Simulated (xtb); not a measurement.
# Polarizability calculation of CH₃ClF₂Si

- system: CH₃ClF₂Si, SMILES C[Si](F)(F)Cl
- method: PTB (xtb 6.7.1 later snapshot)

The geometry comes from this level: PBE0-D4/def2-TZVP.

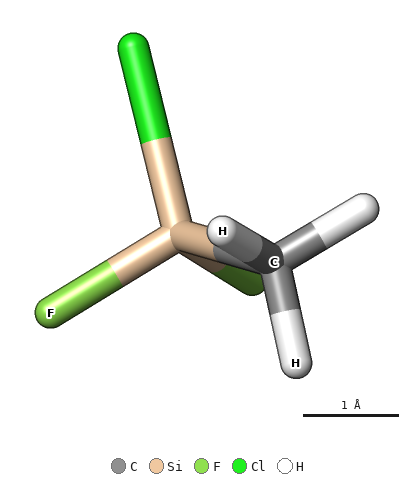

The structure as given in the input (stick view, seen at a tilt).

## The input (struc.xyz)
```
8

C     -0.80850    -0.29900     0.51220
Si     0.69060     0.15140    -0.43920
F      1.98700    -0.47230     0.21910
F      0.61620    -0.41560    -1.91420
Cl     0.96310     2.15850    -0.56090
H     -0.91710    -1.38540     0.54980
H     -0.74020     0.08040     1.53340
H     -1.69880     0.12480     0.04410
```

## File xcontrol
```
$chrg 0
$spin 0
$end
```

Machine: 1 thread of Arm Neoverse V2, 24 GiB of memory available, shared host.

Command:
```bash
xtb --input xcontrol --alpha --ptb -P 1 -- struc.xyz > struc.out 2> xtb.err
```

## Log
```
* xtb version 6.7.1
   ID    Z sym.   atoms
    1    6 C      1
    2   14 Si     2
    3    9 F      3, 4
    4   17 Cl     5
    5    1 H      6-8

           -------------------------------------------------
          |                Calculation Setup                |
           -------------------------------------------------

          program call               : xtb --input xcontrol --alpha --ptb -P 1 -- struc.xyz
          coordinate file            : struc.xyz
          omp threads                :                     1

           -------------------------------------------------
          |                      P T B                      |
           -------------------------------------------------

                              @@@ @

          ...................................................
          :                      SETUP                      :
          :.................................................:
          :  # atomic orbitals                  80          :
          :  # shells                           34          :
          :  # electrons                        32          :
          :  # open shells                       0          :
          :  max. iterations                     2          :
          :  Hamiltonian                       PTB          :
          :  PC potential                    false          :
          :  electronic temp.          300.0000000     K    :
          :  -> integral cutoff          0.2500000E+02      :
          :  verbosity level                     2          :
          ...................................................

          --- Calculation progress: ---
              1st iteration...
              2nd iteration...
          --- Two-step SCF done. ---

           -------------------------------------------------
          |                Property Printout                |
           -------------------------------------------------

    * Orbital Energies and Occupations

         #    Occupation            Energy/Eh            Energy/eV
      -------------------------------------------------------------
         1        2.0000           -1.3578756             -36.9497
       ...           ...                  ...                  ...
         4        2.0000           -0.8627322             -23.4761
         5        2.0000           -0.7884171             -21.4539
         6        2.0000           -0.6527314             -17.7617
         7        2.0000           -0.6367287             -17.3263
         8        2.0000           -0.6245509             -16.9949
         9        2.0000           -0.5808547             -15.8059
        10        2.0000           -0.5584463             -15.1961
        11        2.0000           -0.5383990             -14.6506
        12        2.0000           -0.5187731             -14.1165
        13        2.0000           -0.5115057             -13.9188
        14        2.0000           -0.4691028             -12.7649
        15        2.0000           -0.4563287             -12.4173
        16        2.0000           -0.4411115             -12.0033 (HOMO)
        17                          0.1215630               3.3079 (LUMO)
        18                          0.1234837               3.3602
        19                          0.1495366               4.0691
        20                          0.1927456               5.2449
        21                          0.2187636               5.9529
        22                          0.2405025               6.5444
        23                          0.2516353               6.8473
        24                          0.2527638               6.8781
        25                          0.3121327               8.4936
        26                          0.3616264               9.8404
        27                          0.3787271              10.3057
       ...                                ...                  ...
        80                        101.0897174            2750.7912
      -------------------------------------------------------------
                  HL-Gap            0.5626745 Eh           15.3112 eV
             Fermi-level            0.0000000 Eh            0.0000 eV

    * Atomic partial charges (q)     Shell populations (p)
    ------------------------------------------------------------------------------------
      #  sym   q                     1          2          3          4          5
    ------------------------------------------------------------------------------------
      1  C    -0.30308               0.56824    0.29259    2.27451    1.03173    0.13601
      2  Si    0.87284               0.52785    0.09420    1.30601    0.31482    0.88427
      3  F    -0.30410               1.32947    0.47402    3.96615    1.52095    0.01351
      4  F    -0.30374               1.32941    0.47399    3.96592    1.52092    0.01351
      5  Cl   -0.11111               1.32196    0.50983    4.08122    1.16404    0.03407
      6  H     0.05179               0.66023    0.12649    0.16149
      7  H     0.04872               0.66192    0.12685    0.16251
      8  H     0.04870               0.66192    0.12687    0.16252
    ------------------------------------------------------------------------------------
      total:   0.00000

Wiberg/Mayer (AO) data.
largest (>0.10) Wiberg bond orders for each atom

 ---------------------------------------------------------------------------
     #   Z sym  total        # sym  WBO       # sym  WBO       # sym  WBO
 ---------------------------------------------------------------------------
     1   6      3.967 --     8      1.008     7      1.008     6      1.002
                             2      0.917
     2  14      3.869 --     4      1.013     3      1.012     1      0.917
                             5      0.914
     3   9      1.068 --     2      1.012
     4   9      1.069 --     2      1.013
     5  17      0.989 --     2      0.914
     6   1      1.049 --     1      1.002
     7   1      1.055 --     1      1.008
     8   1      1.055 --     1      1.008
 ---------------------------------------------------------------------------

Topologies differ in total number of bonds
Writing topology from bond orders to xtbtopo.mol

 --------------------------------------
    Molecular dipole moment (a.u.)
    X        Y        Z
 --------------------------------------
   -0.7408  -0.0873   0.4719
 --------------------------------------
    Total dipole moment (a.u. / Debye):
    0.8827   2.2435

 --------------------------------------
    Molecular quadrupole tensor: (a.u.)
         X         Y         Z
    X   -0.6169
    Y    0.9604    1.0039
    Z    0.0111   -0.5776   -0.3870

 --------------------------------------
    Numerical polarizability tensor: (a.u.)
         X         Y         Z
    X   35.9187    2.0595   -0.7021
    Y    2.0595   43.7790   -1.0816
    Z   -0.7021   -1.0816   35.1658
 --------------------------------------
    Total isotropic dipole polarizability (a.u. / Å³):
   38.2878   5.6737

------------------------------------------------------------------------
------------------------------------------------------------------------
 total:
 *  cpu-time:     0 d,  0 h,  0 min,  0.024 sec
 * ratio c/w:     1.000 speedup
 SCF:
 *  cpu-time:     0 d,  0 h,  0 min,  0.023 sec
 * ratio c/w:     1.000 speedup
```

## Standard error
```
normal termination of xtb
```

## Results in brief

```json
{"quantity": "outcome", "value": "converged"}
{"quantity": "electrons treated", "value": "32"}
{"quantity": "HOMO", "value": "−12.00 eV"}
{"quantity": "LUMO", "value": "3.31 eV"}
{"quantity": "dipole moment", "value": "2.24 D"}
{"quantity": "peak memory", "value": "0.072 GiB"}
```
